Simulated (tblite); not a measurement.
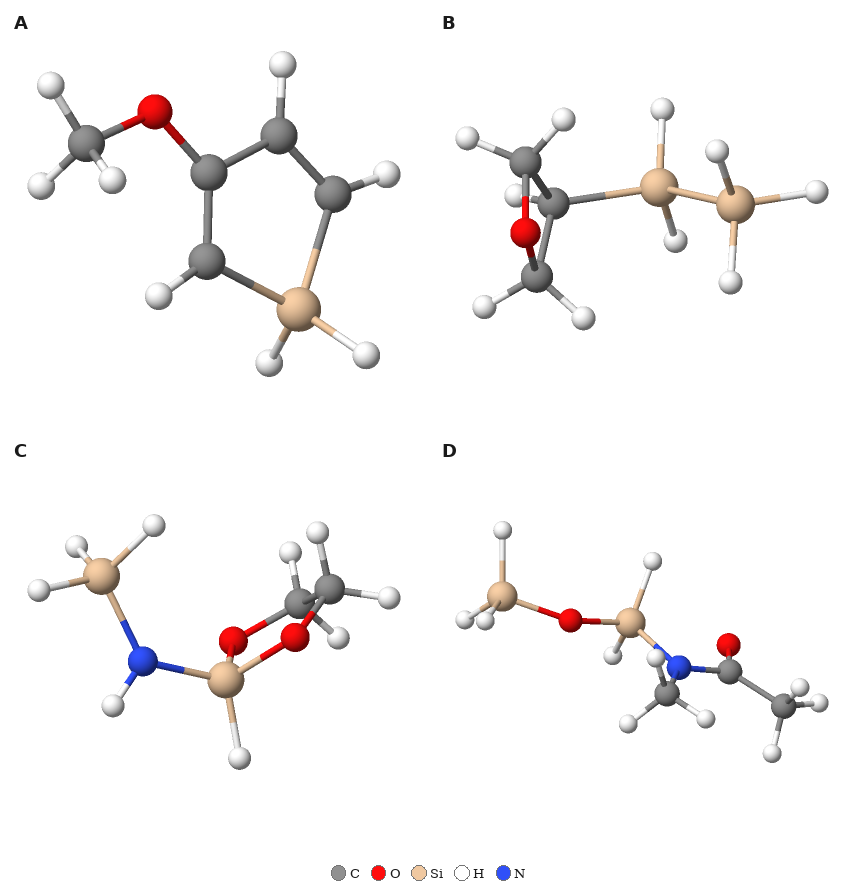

Source: calculation with tblite.

Question: Which panel belongs to which SMILES?
(1) CC(=O)N(C)[SiH2]O[SiH3]
(2) COC1=C[SiH2]C=C1
(3) [SiH3][SiH2]C1COC1
(4) [SiH3]N[SiH]1OCCO1

Answer: A is (2), B is (3), C is (4), D is (1).

Timing: 4 timed runs behind this (inputs of 15 to 19 atoms) took 0.38 to 0.86 s of wall time each, on one thread of Arm Neoverse V1 or Arm Neoverse V2. The hosts were shared, so the times are rough.
